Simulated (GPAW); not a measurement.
## Y2C(OH)2 MXene monolayer: work function by functional and basis

How far do functional and basis move the work function of Y2C(OH)2 MXene monolayer? Where a layer proves gapped, the work function hangs on where the smearing puts the Fermi level, and the band edges take its place.

Method: GPAW, PAW setups; layer in a repeated cell with vacuum, relaxation of atoms and in-plane cell, in the first sound run; inputs show where later runs differ, in GPAW 26.7.0.

### 1. Starting point

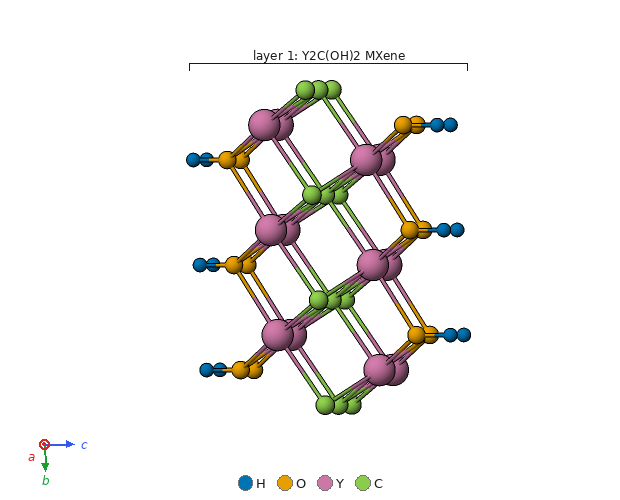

The starting structure, seen from the side, with the c axis across the page (hydrogen blue, oxygen orange, yttrium pink, carbon green). 2×3×1 cells are drawn. Some periodic images of atoms are drawn too.

The cell holds 7 atoms: 2 H, 2 O, 2 Y and 1 C. Its edges and angles: a = 3.478 Å, b = 3.478 Å, c = 25.223 Å, α = 90.0°, β = 90.0°, γ = 120.0°. Vacuum lies along c.

### 2. Relaxing the atoms

Forces are removed first; all later runs use this geometry.

Input file run.py:

```python
import json
import numpy as np
from ase import Atoms
from ase.filters import FrechetCellFilter
from ase.optimize import BFGS
from gpaw import GPAW, PW

slab = Atoms(
    ['H', 'O', 'Y', 'C', 'Y', 'O', 'H'],
    positions=[
        [-0.00000, 2.00789, 9.00000],
        [-0.00000, 2.00789, 9.98000],
        [1.73888, 1.00394, 11.23909],
        [0.00000, 0.00000, 12.61132],
        [-0.00000, 2.00789, 13.98355],
        [1.73888, 1.00394, 15.24263],
        [1.73888, 1.00394, 16.22263]],
    cell=[[3.47776, 0.0, 0.0], [-1.73888, 3.01183, 0.0], [0.0, 0.0, 25.2226]],
    pbc=[True, True, True])

slab.calc = GPAW(mode=PW(600), xc='PBE', kpts={'size': (9, 9, 1), 'gamma': True},
                 occupations={'name': 'fermi-dirac', 'width': 0.05}, nbands='160%',
                 convergence={'density': 1e-05}, maxiter=200,
                 symmetry={'tolerance': 1e-3}, txt='slab.txt')
result = {}
# The in-plane cell is free; stress needs a cell that repeats along all three vectors
path = []
opt = BFGS(FrechetCellFilter(slab, mask=[1, 1, 0, 0, 0, 1]), maxstep=0.2)
opt.attach(lambda: path.append((slab.get_potential_energy(), slab.positions.tolist(), slab.get_forces().tolist())))
result['relaxed'] = bool(opt.run(fmax=0.02, steps=45))
result['path'] = path
result['cell'] = slab.cell.tolist()
print('in-plane lattice', slab.cell.cellpar().round(4)[[0, 1, 5]])
energy = slab.get_potential_energy()
fermi = slab.calc.get_fermi_level()
v = slab.calc.get_electrostatic_potential().mean((0, 1)) - fermi
n = slab.calc.get_pseudo_density().mean((0, 1))
L = slab.cell[2, 2]
z = np.arange(len(v)) * L / len(v)
low, high = slab.positions[:, 2].min(), slab.positions[:, 2].max()
below, above = np.interp([low - 6.8, high + 6.8], z, v)
slopes = [np.interp(x, z, np.gradient(v, z)) for x in (low - 6.8, high + 6.8)]
eps = np.array([[slab.calc.get_eigenvalues(k, s) for k in range(len(slab.calc.get_ibz_k_points()))]
                for s in range(slab.calc.get_number_of_spins())]) - fermi
top, bottom = eps[eps < 0].max(), eps[eps > 0].min()
dipole = slab.get_dipole_moment()[2]
print(f'energy {energy:.4f} eV, Fermi level {fermi:.4f} eV, dipole {dipole:.5f} e A')
print(f'potential 6.8 A off the faces, from the Fermi level: lower {below:.4f} eV, upper {above:.4f} eV')
print(f'slope of the potential there: lower {slopes[0]:.5f}, upper {slopes[1]:.5f} eV/A')
print(f'nearest levels on the mesh: {top:.4f} and {bottom:.4f} eV')
print('magnetic moment', round(slab.get_magnetic_moment(), 3))
result.update(energy=energy, fermi=fermi, dipole=dipole, below=below, above=above, slopes=slopes, edges=[top, bottom],
              z=z.tolist(), v=v.tolist(), n=n.tolist(), positions=slab.positions.tolist(),
              forces=slab.get_forces(apply_constraint=False).tolist(), moments=slab.get_magnetic_moments().tolist())
json.dump(result, open('result.json', 'w'))
```

On the command line:

```sh
$ OMP_NUM_THREADS=1 OPENBLAS_NUM_THREADS=1 python run.py
```

What it wrote:

```text
Step          Energy          fmax
BFGS:    0      -45.698790        0.956542
BFGS:    1      -45.721283        0.532242
BFGS:    2      -45.738736        0.452769
BFGS:    3      -45.834401        0.350437
BFGS:    4      -45.844103        0.263146
BFGS:    5      -45.851713        0.051383
BFGS:    6      -45.851797        0.027378
BFGS:    7      -45.851579        0.019927
in-plane lattice [  3.5442   3.5442 120.    ]
energy -45.8513 eV, Fermi level 1.1536 eV, dipole 0.00059 e A
potential 6.8 A off the faces, from the Fermi level: lower 1.3562 eV, upper 1.3545 eV
slope of the potential there: lower 0.00015, upper 0.00061 eV/A
nearest levels on the mesh: -0.2517 and 0.1733 eV
magnetic moment 0.0
```

Run time: 5.2 min. Hardware: 1 thread of Intel Xeon 6975P-C (Granite Rapids), shared host; peak memory 0.55 GiB.

Numbers from this step:

```
dipole along the normal                    : 5.93e-4 e·Å
levels nearest the Fermi level on the mesh : -0.2517, 0.1733 eV from the Fermi level
```

The electrostatic potential energy of an electron (without an applied field's), less the Fermi level, planar mean oscillates, so the rows of the table below give means over windows of 1.84 Å about each position, cut where the curve ends. Its maxima inside the range that stand out by 2 % of the span (Å: eV): 9.3: 0.482, 10.3: -4.62, 12.2: -3.39, 13.0: -3.39, 14.9: -4.63, 15.9: 0.475. Its minima: 8.9: -0.317, 10.0: -7.63, 11.2: -17.9, 12.6: -7.19, 14.0: -17.9, 15.2: -7.63, 16.3: -0.324.

Table of electrostatic potential energy of an electron (without an applied field's), less the Fermi level, planar mean by z; means over each step:

| z (Å) | electrostatic potential energy of an electron (without an applied field's), less the Fermi level, planar mean (eV) |
| --- | --- |
| 0.92 | 1.36 |
| 2.76 | 1.36 |
| 4.60 | 1.36 |
| 6.44 | 1.34 |
| 8.28 | 0.783 |
| 10.12 | -5.96 |
| 11.96 | -9.02 |
| 13.80 | -10.3 |
| 15.64 | -2.85 |
| 17.48 | 1.16 |
| 19.32 | 1.35 |
| 21.16 | 1.35 |
| 23.00 | 1.35 |
| 24.84 | 1.36 |

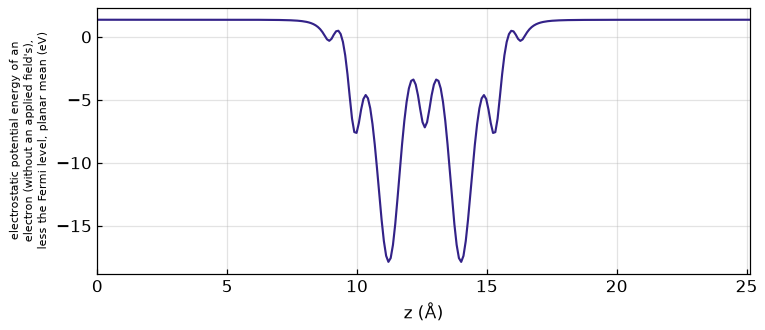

Electrostatic potential energy of an electron (without an applied field's), less the Fermi level, planar mean against z.

The pseudo valence density, planar mean oscillates, so the rows of the table below give means over windows of 1.23 Å about each position, cut where the curve ends. Its maxima inside the range that stand out by 2 % of the span (Å: e/Å³): 10.0: 0.705, 11.2: 0.842, 12.6: 0.410, 14.0: 0.842, 15.2: 0.705. Its minima: 10.5: 0.393, 12.1: 0.375, 13.1: 0.375, 14.7: 0.393.

Pseudo valence density, planar mean against z; means over each step:

```
z (Å)  pseudo valence density, planar mean (e/Å³)
 5.54                                      2.8e-5
 6.77                                      3.0e-4
 8.00                                      0.0116
 9.22                                       0.262
10.46                                       0.553
11.69                                       0.567
12.92                                       0.406
14.14                                       0.626
15.38                                       0.492
16.61                                      0.0709
17.83                                     0.00165
19.06                                      8.4e-5
```

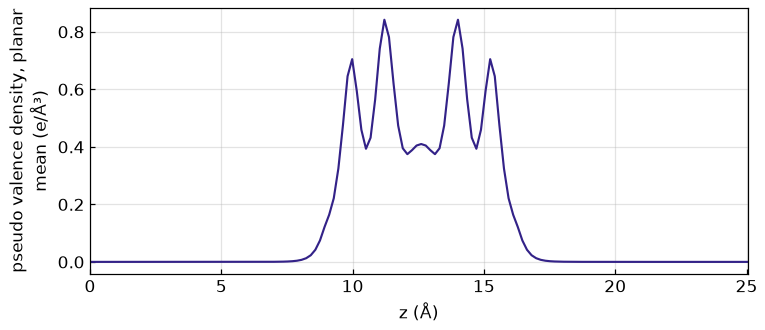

Pseudo valence density, planar mean, plotted against z.

The relaxation lowered the energy of the cell by 0.154 eV (energies extrapolated to zero smearing; the optimiser's log prints free energies). The largest force left on a free atom is 0.020 eV/Å.

### 3. The slab's potential

The work function is the vacuum plateau of the electrostatic potential less the Fermi level; a dipole layer lets the two faces have plateaus of their own.

This step: GPAW, PAW setups; slab in vacuum (GPAW 26.7.0).

The cell differs from the one that the last finished run ended in (c 25.223 → 25.327 Å).

Input file run.py:

```python
import json
import numpy as np
from ase import Atoms
from gpaw import GPAW, PW

slab = Atoms(
    ['H', 'O', 'Y', 'C', 'Y', 'O', 'H'],
    positions=[
        [-0.00000, 2.04625, 9.00000],
        [-0.00000, 2.04625, 9.97079],
        [1.77210, 1.02312, 11.28245],
        [0.00000, -0.00000, 12.66366],
        [-0.00000, 2.04625, 14.04487],
        [1.77210, 1.02312, 15.35652],
        [1.77210, 1.02312, 16.32731]],
    cell=[[3.5442, -0.0, 0.0], [-1.7721, 3.06937, 0.0], [0.0, 0.0, 25.3273]],
    pbc=[True, True, False])

slab.calc = GPAW(mode=PW(500), xc='PBE', kpts={'size': (9, 9, 1), 'gamma': True},
                 occupations={'name': 'fermi-dirac', 'width': 0.05}, nbands='160%',
                 convergence={'density': 1e-05}, maxiter=200,
                 poissonsolver={'dipolelayer': 'xy'},
                 symmetry={'tolerance': 1e-3}, txt='slab.txt')
result = {}
energy = slab.get_potential_energy()
fermi = slab.calc.get_fermi_level()
v = slab.calc.get_electrostatic_potential().mean((0, 1)) - fermi
n = slab.calc.get_pseudo_density().mean((0, 1))
L = slab.cell[2, 2]
z = np.arange(len(v)) * L / len(v)
low, high = slab.positions[:, 2].min(), slab.positions[:, 2].max()
below, above = np.interp([low - 6.8, high + 6.8], z, v)
slopes = [np.interp(x, z, np.gradient(v, z)) for x in (low - 6.8, high + 6.8)]
eps = np.array([[slab.calc.get_eigenvalues(k, s) for k in range(len(slab.calc.get_ibz_k_points()))]
                for s in range(slab.calc.get_number_of_spins())]) - fermi
top, bottom = eps[eps < 0].max(), eps[eps > 0].min()
dipole = slab.get_dipole_moment()[2]
print(f'energy {energy:.4f} eV, Fermi level {fermi:.4f} eV, dipole {dipole:.5f} e A')
print(f'potential 6.8 A off the faces, from the Fermi level: lower {below:.4f} eV, upper {above:.4f} eV')
print(f'slope of the potential there: lower {slopes[0]:.5f}, upper {slopes[1]:.5f} eV/A')
print(f'nearest levels on the mesh: {top:.4f} and {bottom:.4f} eV')
print('magnetic moment', round(slab.get_magnetic_moment(), 3))
result.update(energy=energy, fermi=fermi, dipole=dipole, below=below, above=above, slopes=slopes, edges=[top, bottom],
              z=z.tolist(), v=v.tolist(), n=n.tolist(), positions=slab.positions.tolist(),
              forces=slab.get_forces(apply_constraint=False).tolist(), moments=slab.get_magnetic_moments().tolist())
json.dump(result, open('result.json', 'w'))
```

What it wrote:

```text
energy -45.1471 eV, Fermi level 1.1328 eV, dipole 0.00027 e A
potential 6.8 A off the faces, from the Fermi level: lower 1.3727 eV, upper 1.3685 eV
slope of the potential there: lower -0.00000, upper 0.00000 eV/A
nearest levels on the mesh: -0.2484 and 0.1704 eV
magnetic moment 0.0
```

The job ended after 29 s (1 thread; peak memory 0.3 GiB).

This step gave:

- dipole along the normal: 2.72e-4 e·Å
- levels nearest the Fermi level on the mesh: -0.2484, 0.1704 eV from the Fermi level
- upper work function: 1.368 eV
- lower work function: 1.373 eV
- upper ionisation energy: 1.617 eV

The electrostatic potential energy of an electron (without an applied field's), less the Fermi level, planar mean oscillates, so the rows of the table below give means over windows of 1.78 Å about each position, cut where the curve ends. Its maxima inside the range that stand out by 2 % of the span (Å: eV): 9.3: 0.496, 10.4: -4.64, 12.2: -3.37, 13.1: -3.37, 14.9: -4.64, 16.0: 0.492. Its minima: 9.0: -0.297, 10.0: -7.64, 11.3: -17.9, 12.7: -7.19, 14.1: -17.9, 15.3: -7.64, 16.3: -0.301.

Electrostatic potential energy of an electron (without an applied field's), less the Fermi level, planar mean against z; means over each step:

| z (Å) | electrostatic potential energy of an electron (without an applied field's), less the Fermi level, planar mean (eV) |
| --- | --- |
| 0.89 | 1.37 |
| 2.67 | 1.37 |
| 4.45 | 1.37 |
| 6.23 | 1.36 |
| 8.01 | 1.05 |
| 9.79 | -3.41 |
| 11.57 | -10.4 |
| 13.35 | -9.18 |
| 15.13 | -6.14 |
| 16.91 | 0.744 |
| 18.69 | 1.35 |
| 20.47 | 1.37 |
| 22.25 | 1.37 |
| 24.03 | 1.37 |

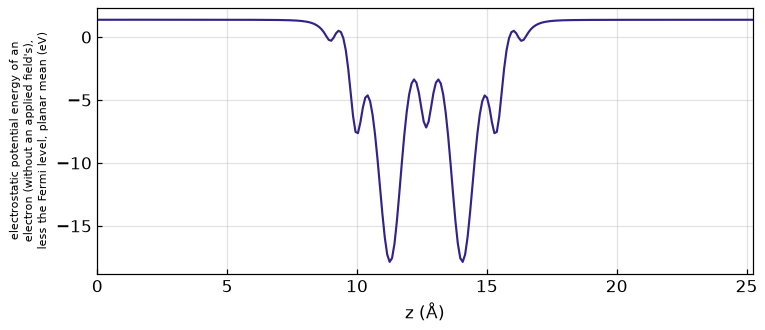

Electrostatic potential energy of an electron (without an applied field's), less the Fermi level, planar mean, plotted against z.

The pseudo valence density, planar mean oscillates, so the rows of the table below give means over windows of 1.31 Å about each position, cut where the curve ends. Its maxima inside the range that stand out by 2 % of the span (Å: e/Å³): 9.9: 0.696, 11.3: 0.841, 12.8: 0.408, 14.1: 0.841, 15.4: 0.696. Its minima: 10.5: 0.403, 12.2: 0.377, 13.1: 0.377, 14.8: 0.403.

Table of pseudo valence density, planar mean by z; means over each step:

```csv
z (Å),"pseudo valence density, planar mean (e/Å³)"
5.90,5.0e-5
7.21,8.8e-4
8.52,0.0507
9.82,0.467
11.13,0.616
12.45,0.401
13.76,0.599
15.06,0.530
16.38,0.138
17.69,0.00336
19.00,1.1e-4
20.31,1.3e-5
```

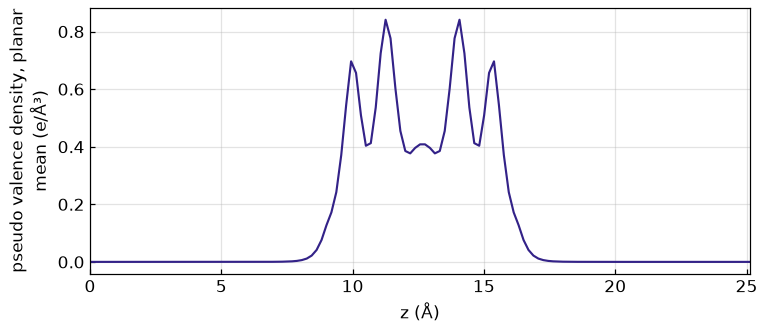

Pseudo valence density, planar mean against z.

Force by atom:

| atom | x (eV/Å) | y (eV/Å) | z (eV/Å) | size |
| --- | --- | --- | --- | --- |
| H1 | 0.0000 | 0.0000 | -0.0844 | 0.0844 |
| O2 | 0.0000 | 0.0000 | 0.0793 | 0.0793 |
| Y3 | 0.0000 | 0.0000 | 0.0143 | 0.0143 |
| C4 | 0.0000 | 0.0000 | 0.0000 | 0.0000 |
| Y5 | 0.0000 | 0.0000 | -0.0143 | 0.0143 |
| O6 | 0.0000 | 0.0000 | -0.0793 | 0.0793 |
| H7 | 0.0000 | 0.0000 | 0.0844 | 0.0844 |

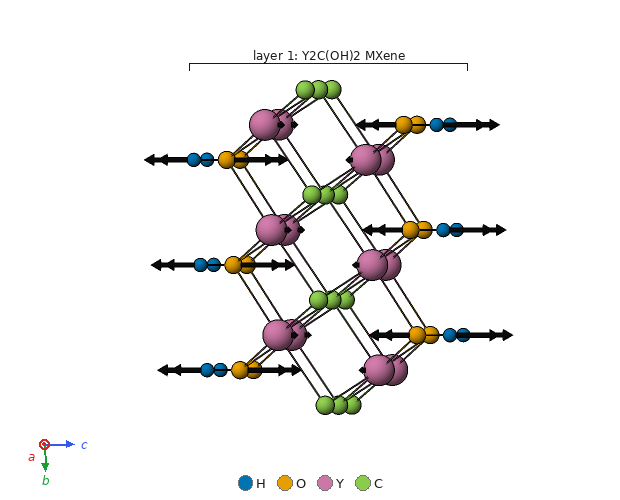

Force as arrows, the longest 0.0844 eV/Å. 2×3×1 cells are drawn. Some periodic images of atoms are drawn too.

The layer is gapped, so the Fermi level lies somewhere inside the gap, set by smearing and numerics, and these work functions are no property of the material; the band edges below the vacuum level are. The potential is flat to 3.4e-6 eV/Å where it is read, so the vacuum is wide enough.

### 4. Self-consistent run: xc = "revPBE"

The same geometry under revPBE, to see how far the functional moves the levels against the vacuum.

Changes to run.py since step 3:

```diff
@@ -18,3 +18,3 @@
 
-slab.calc = GPAW(mode=PW(500), xc='PBE', kpts={'size': (9, 9, 1), 'gamma': True},
+slab.calc = GPAW(mode=PW(500), xc='revPBE', kpts={'size': (9, 9, 1), 'gamma': True},
                  occupations={'name': 'fermi-dirac', 'width': 0.05}, nbands='160%',
```

What it wrote:

```text
energy -43.4618 eV, Fermi level 1.2035 eV, dipole 0.00027 e A
potential 6.8 A off the faces, from the Fermi level: lower 1.3059 eV, upper 1.3016 eV
slope of the potential there: lower -0.00007, upper 0.00007 eV/A
nearest levels on the mesh: -0.2260 and 0.1491 eV
magnetic moment 0.0
```

Wall time 30 s (1 thread); peak memory 0.3 GiB.

This step gave:

| Property | Result |
| --- | --- |
| levels nearest the Fermi level on the mesh | -0.2260, 0.1491 eV from the Fermi level |
| upper work function | 1.302 eV |
| lower work function | 1.306 eV |

The electrostatic potential energy of an electron (without an applied field's), less the Fermi level, planar mean oscillates, so the rows of the table below give means over windows of 1.78 Å about each position, cut where the curve ends. Its maxima inside the range that stand out by 2 % of the span (Å: eV): 9.3: 0.416, 10.4: -4.72, 12.2: -3.42, 13.1: -3.42, 14.9: -4.73, 16.0: 0.412. Its minima: 9.0: -0.373, 10.0: -7.72, 11.3: -17.9, 12.7: -7.24, 14.1: -17.9, 15.3: -7.72, 16.3: -0.378.

Table of electrostatic potential energy of an electron (without an applied field's), less the Fermi level, planar mean by z; means over each step:

| z (Å) | electrostatic potential energy of an electron (without an applied field's), less the Fermi level, planar mean (eV) |
| --- | --- |
| 0.89 | 1.31 |
| 2.67 | 1.31 |
| 4.45 | 1.30 |
| 6.23 | 1.29 |
| 8.01 | 0.969 |
| 9.79 | -3.50 |
| 11.57 | -10.5 |
| 13.35 | -9.24 |
| 15.13 | -6.22 |
| 16.91 | 0.667 |
| 18.69 | 1.28 |
| 20.47 | 1.30 |
| 22.25 | 1.30 |
| 24.03 | 1.30 |

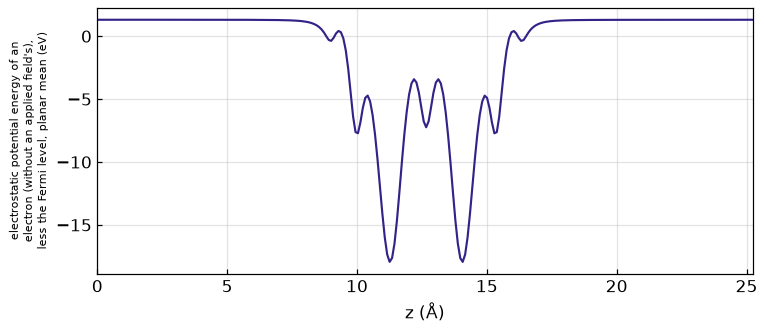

Electrostatic potential energy of an electron (without an applied field's), less the Fermi level, planar mean, plotted against z.

The pseudo valence density, planar mean oscillates, so the rows of the table below give means over windows of 1.31 Å about each position, cut where the curve ends. Its maxima inside the range that stand out by 2 % of the span (Å: e/Å³): 9.9: 0.696, 11.3: 0.840, 12.8: 0.408, 14.1: 0.840, 15.4: 0.696. Its minima: 10.5: 0.403, 12.2: 0.377, 13.1: 0.377, 14.8: 0.403.

The pseudo valence density, planar mean by z; means over each step:

| z (Å) | pseudo valence density, planar mean (e/Å³) |
| --- | --- |
| 5.90 | 5.8e-5 |
| 7.21 | 8.9e-4 |
| 8.52 | 0.0508 |
| 9.82 | 0.467 |
| 11.13 | 0.616 |
| 12.45 | 0.401 |
| 13.76 | 0.599 |
| 15.06 | 0.530 |
| 16.38 | 0.138 |
| 17.69 | 0.00334 |
| 19.00 | 1.2e-4 |
| 20.31 | 1.7e-5 |

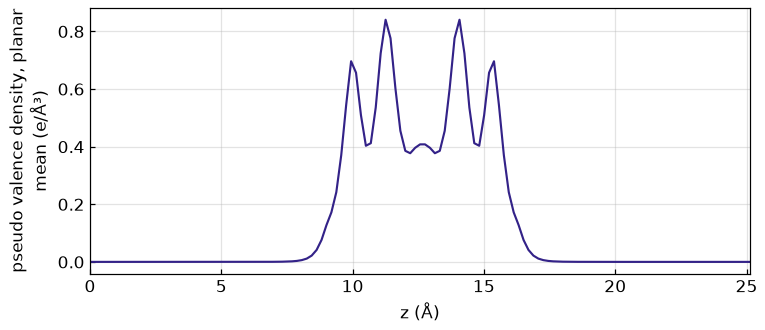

Pseudo valence density, planar mean against z.

Force by atom:

| atom | x (eV/Å) | y (eV/Å) | z (eV/Å) | size |
| --- | --- | --- | --- | --- |
| H1 | 0.0000 | 0.0000 | -0.0826 | 0.0826 |
| O2 | 0.0000 | 0.0000 | -0.0979 | 0.0979 |
| Y3 | 0.0000 | 0.0000 | 0.0377 | 0.0377 |
| C4 | 0.0000 | 0.0000 | 0.0000 | 0.0000 |
| Y5 | 0.0000 | 0.0000 | -0.0377 | 0.0377 |
| O6 | 0.0000 | 0.0000 | 0.0979 | 0.0979 |
| H7 | 0.0000 | 0.0000 | 0.0826 | 0.0826 |

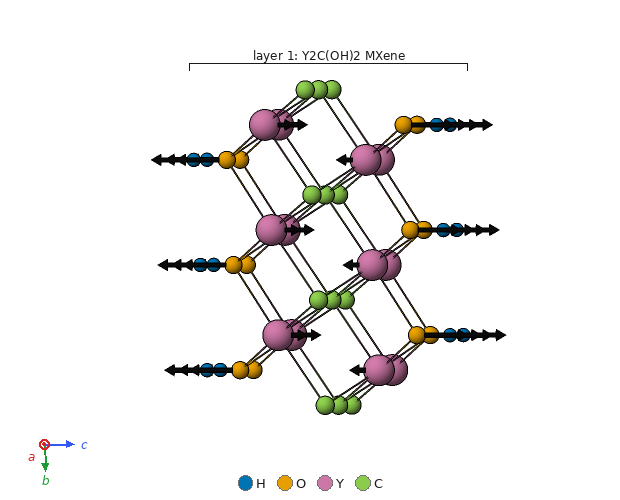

Force as arrows, the longest 0.0979 eV/Å. 2×3×1 cells are drawn. Some periodic images of atoms are drawn too.

The highest filled level lies 0.226 eV under the Fermi level, so the ionisation energy from the upper face is 1.302 + 0.226 = 1.528 eV, against 1.617 eV in the base run.

### 5. Self-consistent run: xc = "LDA"

The same geometry under LDA, to see how far the functional moves the levels against the vacuum.

Changes to run.py since step 4:

```diff
@@ -18,3 +18,3 @@
 
-slab.calc = GPAW(mode=PW(500), xc='revPBE', kpts={'size': (9, 9, 1), 'gamma': True},
+slab.calc = GPAW(mode=PW(500), xc='LDA', kpts={'size': (9, 9, 1), 'gamma': True},
                  occupations={'name': 'fermi-dirac', 'width': 0.05}, nbands='160%',
```

What it wrote:

```text
energy -48.9292 eV, Fermi level 0.9389 eV, dipole 0.00027 e A
potential 6.8 A off the faces, from the Fermi level: lower 1.5286 eV, upper 1.5244 eV
slope of the potential there: lower 0.00003, upper -0.00003 eV/A
nearest levels on the mesh: -0.2744 and 0.1958 eV
magnetic moment 0.0
```

It took 28 s on 1 thread; peak memory 0.29 GiB.

Numbers from this step:

```yaml
levels_nearest_the_fermi_level_on_the_mesh: -0.2744, 0.1958 eV from the Fermi level
upper_work_function: 1.524 eV
lower_work_function: 1.529 eV
upper_ionisation_energy: 1.799 eV
```

The highest filled level lies 0.274 eV under the Fermi level, so the ionisation energy from the upper face is 1.524 + 0.274 = 1.799 eV, against 1.617 eV in the base run.

(Part 1 of 2 ends here.)

[Logs are printed without paths, hosts, clocks, repeated set-up lines and the standing remarks that a program may print on its own settings, such as how far it seeks lower states.]

[Hosts, paths, dates, database ids (printed as entryN), source tags and the programs' standing remarks are cut or masked in the printed files.]
